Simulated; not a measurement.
**Zn3SnO: response at fixed volumes**

This session takes Zn3SnO and sets out to find the volume at zero pressure and compute its response at set volumes.

Program: an electronic-structure code. Level of theory: DFT r2SCAN, scalar-relativistic, plane waves, PAW. These are calculated values, not measurements.

1 further run of the same task is left out (it didn't finish).

### Step 1. Starting point

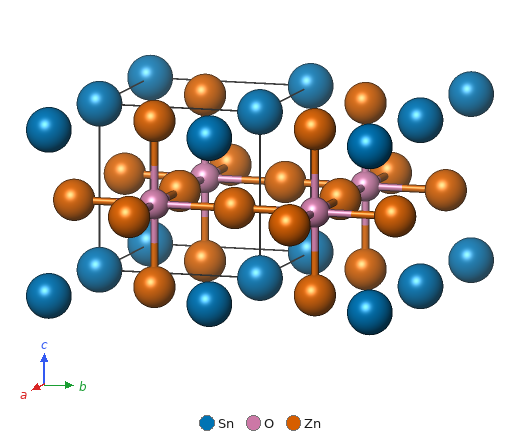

The starting structure, seen slightly off an axis (tin blue, oxygen pink, zinc orange). 2×2×1 cells are drawn. Atoms on the faces are drawn again on the opposite ones.

As a file:

```cif
data_structure
_symmetry_space_group_name_H-M 'Pm-3m'
_symmetry_Int_Tables_number 221
_cell_length_a 4.2800
_cell_length_b 4.2800
_cell_length_c 4.2800
_cell_angle_alpha 90.000
_cell_angle_beta 90.000
_cell_angle_gamma 90.000
_cell_volume 78.40
loop_
_atom_site_label
_atom_site_type_symbol
_atom_site_symmetry_multiplicity
_atom_site_Wyckoff_symbol
_atom_site_fract_x
_atom_site_fract_y
_atom_site_fract_z
_atom_site_occupancy
Sn1 Sn 1 a 0.00000 0.00000 0.00000 1
O1 O 1 b 0.50000 0.50000 0.50000 1
Zn1 Zn 3 c 0.50000 0.50000 0.00000 1
```

This is a trial structure built by rule; it need not be a known or stable form of this composition.

This is a trial structure, the antiperovskite prototype, and another one may lie lower.

### Step 2. Seeking zero pressure, try 1

File input.yaml:

```yaml
crystal:
  lattice:
    - [4.28, 0.0, 0.0]
    - [0.0, 4.28, 0.0]
    - [0.0, 0.0, 4.28]
  atoms:
    - { symbol: Sn, position: [0.0, 0.0, 0.0] }
    - { symbol: O, position: [0.5, 0.5, 0.5] }
    - { symbol: Zn, position: [0.5, 0.5, 0.0] }
    - { symbol: Zn, position: [0.5, 0.0, 0.5] }
    - { symbol: Zn, position: [0.0, 0.5, 0.5] }
basis:
  ecutwfc: 500
kpoints:
  mp_grid: { grid: [4, 4, 4] }
hamiltonian:
  xc: r2scan
scf:
  occupations: { method: gaussian, width: 0.05 }
output:
  forces: true
  stress: true
  eigenvalues: true
```

Run with:

```sh
> dft run input.yaml --threads 2 --pin off --max-ram 7168MiB --backend cpu --events-out ev --progress --plain --runs-dir out
```

Log, cut to the lines that bear on the results:

```text
[...]
SCF converged after 9 iterations
Free energy (F): -16582.141690 eV
[...]
E sigma→0 (E₀):  -16582.138264 eV
Entropy (-TS):   -0.006852 eV (-1.370 meV/atom)
Fermi energy:    11.174984 eV
[...]
--- Forces (eV/Å), atoms counted from 1 ---
  atom   1  Sn    -0.00000000     0.00000000    -0.00000000
  atom   2  O      0.00000000    -0.00000000     0.00000000
  atom   3  Zn     0.00000000    -0.00000000     0.00000000
  atom   4  Zn     0.00000000    -0.00000000     0.00000000
  atom   5  Zn     0.00000000    -0.00000000     0.00000000
[...]
--- Stress (GPa, compression-positive) ---
       -0.170818       0.000000       0.000000
        0.000000      -0.170818       0.000000
        0.000000       0.000000      -0.170818
  P = ⅓ Tr σ = -0.1708 GPa (-1.708 kbar)
--- Band table (eV; the first three rows and the last of 10) ---
[...]
```

Wall time 3.1 s (2 threads of Intel Xeon Platinum 8488C (Sapphire Rapids), shared host); peak memory 0.55 GiB.

Symmetry fixes shape and atoms, so only the volume is sought, on a coarse mesh:

| try | volume (Å³/atom) | pressure (GPa) |
| --- | --- | --- |
| 1 | 15.681 | -0.17 |

### Step 3. Single point at 1.000 V0

input.yaml, as its differences from that of step 2:

```diff
@@ -14,3 +14,3 @@
 kpoints:
-  mp_grid: { grid: [4, 4, 4] }
+  mp_grid: { grid: [8, 8, 8] }
 hamiltonian:
@@ -18,3 +18,3 @@
 scf:
-  occupations: { method: gaussian, width: 0.05 }
+  occupations: { method: fermi_dirac, width: 0.15 }
 output:
@@ -23 +23,5 @@
   eigenvalues: true
+  write_density: true
+  write_potential: true
+  elf: true
+  volumetric_format: npy
```

Run with:

```sh
> dft run input.yaml --threads 2 --pin off --max-ram 7168MiB --backend cpu --events-out ev --progress --plain --runs-dir out
```

Log, cut to the lines that bear on the results:

```text
Warning: RAYON_NUM_THREADS=2 ignored (pool sized by the plan → 2); use --threads N
band count auto-derived: 35 (N_el = 56.0; filled up to band 28; 34 by the electrons, moments and atoms)
[...]
Pseudopotentials: kind: paw
Pseudopotential: Sn, paw, valence charge 14, recommended cutoff 500 eV (meta_gga), Sn.paw
Pseudopotential: O, paw, valence charge 6, recommended cutoff 500 eV (meta_gga), O.paw
Pseudopotential: Zn, paw, valence charge 12, recommended cutoff 500 eV (meta_gga), Zn.paw
Functional definition: r2SCAN
[...]
Crystal: 5 atoms, lattice volume = 78.403 Å³
Basis set: ecut = 500 eV, 1935 PW (Γ), exchange–correlation on 128×128×128 points (64 copies of the dense FFT grid, shifted against one another)
Bands: 35, of which v1, the nominal top of the filled ones, is band 28 counted from 1 (27 counted from 0)
Symmetry: 48 space group operations
[...]
SCF iter  10: F=-16582.398023 eV  HF=-16582.398023 eV  |F-HF|=3.68e-9  |Δ(HF+E_count)|=   7.49e-9  Δρ=5.03e-6  dr2=2.32e-8  dr2_τ=1.60e-10  ethr=1.79e-10  ⟨swp⟩=9.2  Hψ=8533  notcnv=0
[...]
SCF converged after 10 iterations
Free energy (F): -16582.398023 eV
[...]
E sigma→0 (E₀):  -16582.335466 eV
Entropy (-TS):   -0.125115 eV (-25.023 meV/atom)
Fermi energy:    11.092985 eV
[...]
--- Forces (eV/Å), atoms counted from 1 ---
  atom   1  Sn     0.00000000     0.00000000     0.00000000
  atom   2  O      0.00000000     0.00000000     0.00000000
  atom   3  Zn     0.00000000    -0.00000000     0.00000000
  atom   4  Zn    -0.00000000    -0.00000000    -0.00000000
  atom   5  Zn     0.00000000    -0.00000000     0.00000000
[...]
--- Stress (GPa, compression-positive) ---
       -0.091155      -0.000000       0.000000
       -0.000000      -0.091155       0.000000
       -0.000000       0.000000      -0.091155
  P = ⅓ Tr σ = -0.0912 GPa (-0.912 kbar)
--- Band table (eV; the first three rows and the last of 35) ---
[...]
```

Wall time 8.6 s (2 threads of Intel Xeon Platinum 8488C (Sapphire Rapids), shared host); peak memory 0.6 GiB.

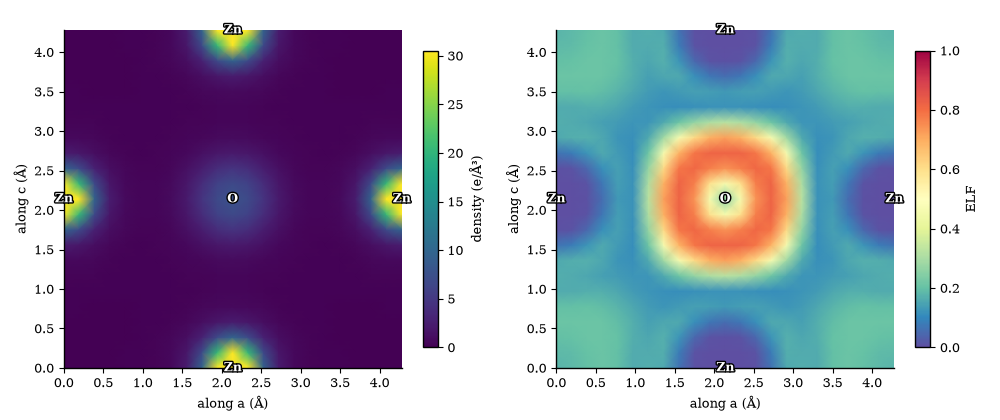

Density (left) and ELF (right) in a lattice plane of the grid's cell (edges 4.28 and 4.28 Å, at 0.500 of the third edge), which holds O and Zn. Only atoms in the plane are labelled; the density scale stops at 30.53 e/Å³. Both are smooth fields of the valence electrons: close to the nuclei they are not physical.

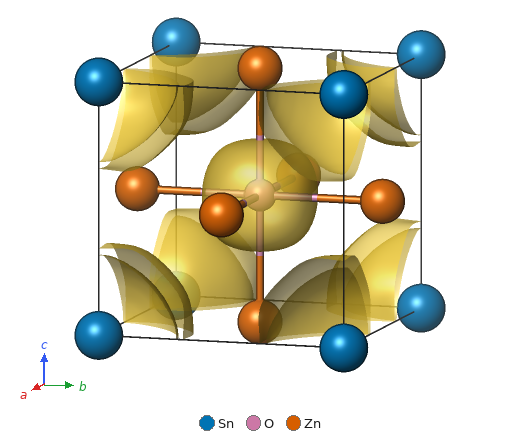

Surface of ELF = 0.41, drawn in one cell.

Outside the cores ELF peaks at 0.82 in the shell around O, 0.6 Å from O; 0.47 beside Sn, off the lines to its neighbours, 1.5 Å from Sn; 0.47 on the Sn–Zn line, 1.4 Å from Sn.

### Step 4. Phonons at Γ at 1.000 V0

input.yaml, as its differences from that of step 3:

```diff
@@ -20,8 +20,5 @@
 output:
-  forces: true
-  stress: true
   eigenvalues: true
-  write_density: true
-  write_potential: true
-  elf: true
-  volumetric_format: npy
+phonons:
+  method: dfpt
+  eigenvectors: true
```

Run with:

```sh
> dft run input.yaml --threads 2 --pin off --max-ram 7168MiB --backend cpu --events-out ev --progress --plain --runs-dir out
```

Log:

```text
Warning: RAYON_NUM_THREADS=2 ignored (pool sized by the plan → 2); use --threads N
band count auto-derived: 35 (N_el = 56.0; filled up to band 28; 34 by the electrons, moments and atoms)
Engine: dft, x86_64-unknown-linux-gnu
[... 5 set-up lines as earlier in the session ...]
  parameter k0 = 0.174
  parameter k1 = 0.065
  parameter a1 = 4.9479
  exchange = r2scan_x(k0 = k0, k1 = k1, a1 = a1)
  correlation = r2scan_c
Crystal: 5 atoms, lattice volume = 78.403 Å³
Basis set: ecut = 500 eV, 1935 PW (Γ), exchange–correlation on 192×192×192 points (216 copies of the dense FFT grid, shifted against one another)
Bands: 35, of which v1, the nominal top of the filled ones, is band 28 counted from 1 (27 counted from 0)
[... 1 set-up line as earlier in the session ...]
k-points: 170 of 512 (irreducible under 2 space group operations, time reversal used)
Non-local potential: Sn, projectors of the file, l = 0: 2, l = 1: 2, l = 2: 2, l = 3: 2
Non-local potential: O, projectors of the file, l = 0: 2, l = 1: 2, l = 2: 1
Non-local potential: Zn, projectors of the file, l = 0: 2, l = 1: 2, l = 2: 3, l = 3: 1
PAW form: soft (Blöchl's): semilocal exchange-correlation on the pseudo side does not see the compensation charge
PAW frozen core: Sn, regenerated for the run's functional (the file was generated under x = pbe(κ = 0.804, μ = 0.2195149727645171), c = pbe(β = 0.06672455060314922))
PAW frozen core: O, regenerated for the run's functional (the file was generated under x = pbe(κ = 0.804, μ = 0.2195149727645171), c = pbe(β = 0.06672455060314922))
PAW frozen core: Zn, regenerated for the run's functional (the file was generated under x = pbe(κ = 0.804, μ = 0.2195149727645171), c = pbe(β = 0.06672455060314922))
PAW one-centre angular grid: Sn, 590 points (default); XC on 249 of its mesh's 2787 points in the sphere
PAW one-centre angular grid: O, 302 points (default); XC on 160 Gauss nodes
PAW one-centre angular grid: Zn, 590 points (default); XC on 261 of its mesh's 2673 points in the sphere
Initial density: superposition of atomic densities (neutral atoms: chi_scale 0, normalization atom), corrected by the library's trained network
Initial wavefunctions: pseudopotential atomic-orbital guess
Functional: x = r2scan, c = r2scan; τ floored in thin density (d = 2e-4 eV/Å³)
SCF iter   1: F=—  HF=-16582.381771 eV  |F-HF|=—  |Δ(HF+E_count)|=         —  Δρ=1.99e-2  dr2=1.53e-1  dr2_τ=5.16e-2  ethr=1.77e-3  ⟨swp⟩=6.9  Hψ=27979  notcnv=0
preconditioner: auto → Kerker (q_TF=auto, 2.579 Å⁻¹)  [metal: Δε(μ)=0.048 eV  Ē_g=14.476 eV  σ=0.150 eV  W_gap=0.08  n_scr=26 (ndim 8)  ℏωp=31.4 eV  f_vac=0.000  D(μ)=1.73/eV (n_scr^D=6)]
SCF iter   2: F=—  HF=-16582.401241 eV  |F-HF|=—  |Δ(HF+E_count)|=   1.95e-2  Δρ=5.94e-3  dr2=2.97e-2  dr2_τ=8.92e-4  ethr=2.74e-4  ⟨swp⟩=2.0  Hψ=12152  notcnv=0
SCF iter   3: F=—  HF=-16582.400184 eV  |F-HF|=—  |Δ(HF+E_count)|=   1.06e-3  Δρ=5.47e-3  dr2=1.78e-2  dr2_τ=2.46e-4  ethr=5.31e-5  ⟨swp⟩=2.0  Hψ=8735  notcnv=0
SCF iter   4: F=—  HF=-16582.398538 eV  |F-HF|=—  |Δ(HF+E_count)|=   1.65e-3  Δρ=1.21e-3  dr2=1.92e-3  dr2_τ=1.95e-4  ethr=3.18e-5  ⟨swp⟩=3.0  Hψ=9757  notcnv=0
SCF iter   5: F=—  HF=-16582.398569 eV  |F-HF|=—  |Δ(HF+E_count)|=   3.13e-5  Δρ=6.47e-4  dr2=6.64e-4  dr2_τ=1.40e-5  ethr=3.43e-6  ⟨swp⟩=2.0  Hψ=9874  notcnv=0
SCF iter   6: F=—  HF=-16582.398522 eV  |F-HF|=—  |Δ(HF+E_count)|=   4.74e-5  Δρ=3.23e-4  dr2=5.90e-5  dr2_τ=5.21e-6  ethr=1.19e-6  ⟨swp⟩=2.0  Hψ=8980  notcnv=0
SCF iter   7: F=—  HF=-16582.398542 eV  |F-HF|=—  |Δ(HF+E_count)|=   1.98e-5  Δρ=9.58e-5  dr2=1.03e-5  dr2_τ=4.06e-7  ethr=1.05e-7  ⟨swp⟩=2.0  Hψ=10337  notcnv=0
SCF iter   8: F=—  HF=-16582.398547 eV  |F-HF|=—  |Δ(HF+E_count)|=   5.26e-6  Δρ=5.79e-5  dr2=3.43e-6  dr2_τ=4.75e-8  ethr=1.84e-8  ⟨swp⟩=2.1  Hψ=9381  notcnv=0
SCF iter   9: F=—  HF=-16582.398548 eV  |F-HF|=—  |Δ(HF+E_count)|=   9.87e-7  Δρ=2.21e-5  dr2=4.07e-7  dr2_τ=2.48e-8  ethr=6.12e-9  ⟨swp⟩=2.0  Hψ=9917  notcnv=0
SCF iter  10: F=—  HF=-16582.398548 eV  |F-HF|=—  |Δ(HF+E_count)|=   7.49e-9  Δρ=5.03e-6  dr2=2.33e-8  dr2_τ=1.56e-10  ethr=7.26e-10  ⟨swp⟩=2.0  Hψ=9845  notcnv=0
SCF iter  11: F=—  HF=-16582.398548 eV  |F-HF|=—  |Δ(HF+E_count)|=   1.10e-8  Δρ=2.42e-6  dr2=2.59e-9  dr2_τ=4.44e-11  ethr=4.16e-11  ⟨swp⟩=2.0  Hψ=10759  notcnv=0
SCF iter  12: F=—  HF=-16582.398548 eV  |F-HF|=—  |Δ(HF+E_count)|=  3.78e-10  Δρ=9.66e-7  dr2=5.56e-10  dr2_τ=2.28e-11  ethr=4.62e-12  ⟨swp⟩=2.0  Hψ=9784  notcnv=0
SCF iter  13: F=—  HF=-16582.398548 eV  |F-HF|=—  |Δ(HF+E_count)|=  1.31e-10  Δρ=2.66e-7  dr2=4.09e-11  dr2_τ=2.47e-12  ethr=1.00e-12  ⟨swp⟩=2.0  Hψ=9856  notcnv=0
SCF iter  14: F=-16582.398548 eV  HF=-16582.398548 eV  |F-HF|=0.00e0  |Δ(HF+E_count)|=  6.55e-11  Δρ=5.21e-8  dr2=1.45e-12  dr2_τ=8.04e-14  ethr=1.00e-12  ⟨swp⟩=6.2  Hψ=28951  notcnv=0
SCF 1 converged in 14 iterations: F = -16582.398548 eV  dr2 = 1.45e-12
DFPT response loops at Γ: preconditioner auto → Kerker (q_TF=auto, 2.579 Å⁻¹) (partly filled bands, converged f_vac=0.000); β = 1.00, the filter's whole step (`scf.mixing.beta` (0.50) is not read by the response loops under this deck's `scf.mixing.preconditioner`; to damp them name `kerker` or `kerker_dos`, under which they read `scf.mixing.beta`, and type it under 1.00, their step now; both keys bind the ground state too); Broyden in place of MSR1
SCF converged after 14 iterations
Free energy (F): -16582.398548 eV
Harris-Foulkes:  -16582.398548 eV  (|F-HF|=0.00e0)
Internal energy: -16582.273435 eV  (E = F + TS)
E sigma→0 (E₀):  -16582.335992 eV
Entropy (-TS):   -0.125112 eV (-25.022 meV/atom)
Fermi energy:    11.093018 eV
--- Per-component energies (eV) ---
  E_band       = 57.167361
  E_kinetic    = 754.117141
  E_local      = -5853.606380  (includes V_loc(G=0)·N_el)
  E_nonlocal   = 1874.904886
  E_hartree    = 2635.501113
  E_xc         = -817.012518
  E_vxc        = -367.025549  (∫ρ·V_xc dr)
  E_paw        = -9876.366363  (= ΣΔE_a)
  E_vpaw       = -1644.105566  (= ΣTr[D̂ρ^β])
  E_aug_tail   = 0.000711  (compensation charges beyond the density's cutoff)
  E_vtau       = 21.879869  (kinetic-family band-sum trace: ∫τ·v_τ [+ j·A + Jᵃ·Aᵃ] dr)
  E_ewald      = -5299.967549
  E_core_change = 0.155523  (= ΣΔE_core)
  E_smearing   = -0.125112  (= −TS)
  E_closure    = 0.000000  (closes the sum)
  Σ components = -16582.398548   (vs F -16582.398548, Δ=0.00e0)
--- Band table (eV; the first three rows and the last of 170) ---
  k-point 0: bands = ["-10.7375", "-10.7375", "-10.7334", "-10.7334", "-10.7334", "-10.0295", "0.6441", "2.9073", "2.9073", "2.9073", "2.9540", "2.9540", "3.2807", "3.2807", "3.2807", "3.4533", "3.4533", "3.5068", "3.6319", "3.6319", "3.6319", "4.2350", "4.7424", "4.7424", "4.7424", "10.5234", "10.5234", "10.5234", "10.8939", "10.8939", "12.0335", "17.4766", "17.4766", "17.4766", "20.3749"]
  k-point 1: bands = ["-10.7372", "-10.7347", "-10.7340", "-10.7340", "-10.7333", "-10.0147", "0.7259", "2.9088", "2.9088", "2.9148", "2.9508", "2.9766", "3.2618", "3.2618", "3.2728", "3.2732", "3.4534", "3.4935", "3.5538", "3.5538", "3.6319", "3.8967", "4.8721", "4.8721", "5.1316", "9.1935", "10.5847", "10.5847", "10.9893", "11.5698", "13.2463", "16.6312", "16.9380", "16.9380", "19.6847"]
  k-point 2: bands = ["-10.7365", "-10.7355", "-10.7355", "-10.7331", "-10.7277", "-9.9783", "0.9393", "2.8123", "2.9165", "2.9165", "2.9342", "2.9419", "3.0374", "3.1974", "3.1974", "3.2537", "3.4275", "3.4275", "3.4469", "3.4621", "3.6320", "3.6454", "5.1418", "5.1418", "5.5064", "7.8968", "10.7414", "10.7414", "11.2738", "12.3731", "15.2591", "15.3346", "15.9660", "15.9660", "18.6403"]
  k-point 169: bands = ["-10.7460", "-10.7460", "-10.7460", "-10.7074", "-10.7074", "-9.7304", "1.8530", "1.8530", "1.8530", "2.0677", "3.1230", "3.1230", "3.1230", "3.2571", "3.2571", "3.2571", "3.3321", "3.3321", "3.5593", "3.5593", "3.5593", "5.6808", "5.6808", "5.6808", "5.7820", "7.0401", "7.0401", "7.0401", "12.4684", "12.4684", "12.4684", "14.7904", "21.9942", "21.9942", "21.9942"]
--- Phonons (Γ-DFPT): 4 representative perturbations + reference, on 170 of 512 k-points (Σ response iterations 32) ---
  k mesh reduced under 2 symmetry operations, with k and −k counted as one. Each operation leaves every solved perturbation unchanged. A smaller set is not considered because the functional reads the kinetic-energy density
  ASR residual: 3.049e-4 → 0.000e0 eV/Å²; symmetrization residual: 8.851e-6 eV/Å²
  ASR residual per site (eV/Å²): 2.94e-5 3.05e-4 1.19e-4 1.19e-4 1.19e-4
  Γ frequencies (cm⁻¹): -129.25 -129.25 -129.25 -66.93 -66.93 -66.93 0.00 0.00 0.00 97.68 97.68 97.68 240.74 240.74 240.74
  non-analytic LO–TO correction: not included (Born effective charges unavailable; polar crystals: no LO–TO splitting at Γ)
```

It took 7.3 min on 2 threads of Intel Xeon Platinum 8488C (Sapphire Rapids), shared host; peak memory 3.4 GiB.

Optical levels at the zone centre, without the three acoustic modes (i: imaginary):

| cm⁻¹ | meV | modes |
| --- | --- | --- |
| 129i | 16.0i | 3 |
| 67i | 8.3i | 3 |
| 98 | 12.1 | 3 |
| 241 | 29.8 | 3 |

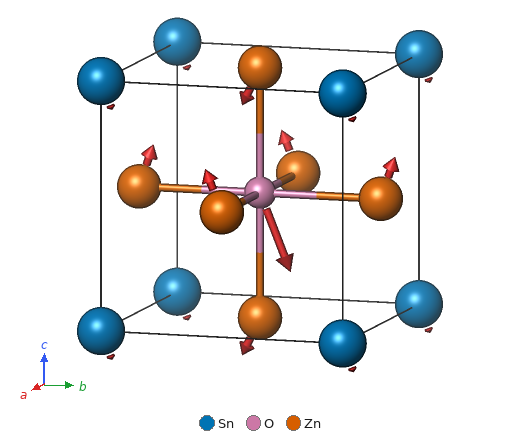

Displacements in the most unstable mode (129i cm⁻¹), as red arrows in proportion to each atom's move. It is one member of a degenerate level, so its direction within the level is arbitrary.

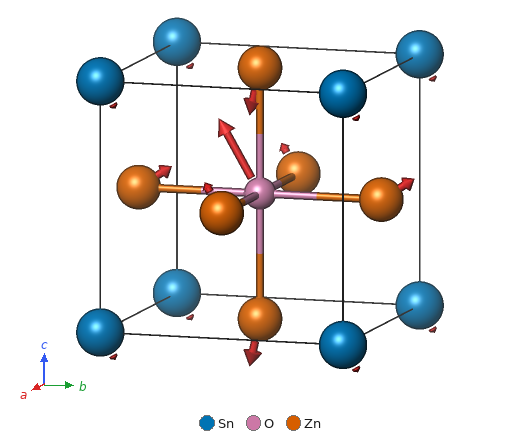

Displacements in the highest mode (241 cm⁻¹), as red arrows in proportion to each atom's move. It is one member of a degenerate level, so its direction within the level is arbitrary.

### Step 5. Elastic constants at 1.000 V0

input.yaml, as its differences from that of step 4:

```diff
@@ -20,5 +20,8 @@
 output:
+  forces: true
+  stress: true
   eigenvalues: true
-phonons:
-  method: dfpt
-  eigenvectors: true
+elastic:
+  mode: relaxed_ion
+  amplitude: 0.005
+  stencil: two_point
```

Run with:

```sh
> dft run input.yaml --threads 2 --pin off --max-ram 7168MiB --backend cpu --events-out ev --progress --plain --runs-dir out
```

Log, cut to the lines that bear on the results:

```text
Warning: RAYON_NUM_THREADS=2 ignored (pool sized by the plan → 2); use --threads N
band count auto-derived: 36 (N_el = 56.0; filled up to band 28; 34 by the electrons, moments and atoms)
[...]
[... 5 set-up lines as earlier in the session ...]
[...]
Crystal: 5 atoms, lattice volume = 78.403 Å³
Basis set: ecut = 500 eV, 1935 PW (Γ), exchange–correlation on 128×128×128 points (64 copies of the dense FFT grid, shifted against one another)
Bands: 36, of which v1, the nominal top of the filled ones, is band 28 counted from 1 (27 counted from 0)
[... 1 set-up line as earlier in the session ...]
[...]
  moduli (Voigt/Reuss/Hill, GPa): K = 90.23/90.23/90.23   G = -19.60/-17.53/-18.56   E = -59.78   ν = 0.610
  mechanically stable: NO (min eigenvalue of sym C = -24.59 GPa)
  strain η (Voigt 11):  stress-route row diagonal C_11 = 73.84 GPa, energy-path curvature d²(F+E_count+ΔE)/dδ²/Ω₀ = 73.82 GPa
         δ    σ_11 (GPa)             F (eV)   n_scf  n_hpsi   n_pw
    -5.000e-3      -0.2913      -16582.3977698      14   75807   2000   relax 0 steps, max|allowed force component| 1.09e-29 eV/Å
     5.000e-3       0.4471      -16582.3973574      11   64051   2016   relax 0 steps, max|allowed force component| 1.62e-28 eV/Å
  strain η (Voigt 23):  stress-route row diagonal C_44 = -24.46 GPa, energy-path curvature d²(F+E_count+ΔE)/dδ²/Ω₀ = -24.50 GPa
         δ    σ_23 (GPa)             F (eV)   n_scf  n_hpsi   n_pw
    -5.000e-3       0.1223      -16582.3981652      12   97480   2009   relax 0 steps, max|allowed force component| 1.89e-28 eV/Å
     5.000e-3      -0.1223      -16582.3981652      11   96564   2009   relax 0 steps, max|allowed force component| 9.16e-29 eV/Å
```

It took 1.7 min on 2 threads of Intel Xeon Platinum 8488C (Sapphire Rapids), shared host; peak memory 0.8 GiB.

### Step 6. Summary of results

```
                                            quantity                      value
reference volume V0, last point of the coarse search  15.68 Å³/atom at -0.2 GPa
                           pressure, gap at 1.000 V0     -0.1 GPa, none (metal)
                                  optical modes at Γ           129i to 241 cm⁻¹
                         C11, C12, C44 (relaxed-ion)            74, 98, -24 GPa
```

What this shows: The structure is unstable at the zone centre: 6 of 12 optical modes are imaginary (lowest 129i cm⁻¹). A negative eigenvalue (-24.6 GPa) of the relaxed-ion tensor marks a strain that the crystal does not resist. As the same cell has imaginary modes at Γ, these constants belong to a saddle point held by symmetry, not to a minimum. In a metal such response values depend on mesh and smearing, which were not converged here.
